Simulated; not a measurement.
# Sc on the Ir(111) surface

Sc atoms on one face of an Ir(111) slab of four planes, one for every four atoms of the outermost plane. The atoms were relaxed with PBE with D3(BJ) dispersion. Deeper planes are drawn paler.

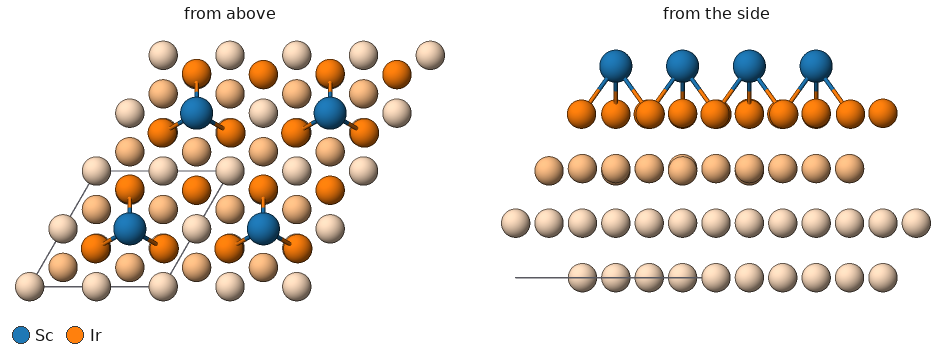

Each Sc sits in a hollow between three atoms, 1.94 Å above the outermost plane of Ir, with Sc–Ir distances of 2.53 Å. No atom of the second plane lies below it, which makes it the fcc hollow. Whether another site would be lower in energy isn't told by this run.

Run time: 4.6 min on 4 threads of Arm Neoverse V2, shared host (relaxation of atoms and DOS, PBE-D3(BJ), ScIr16, 17 atoms, k-mesh 7×7×1, cutoff 420 eV).
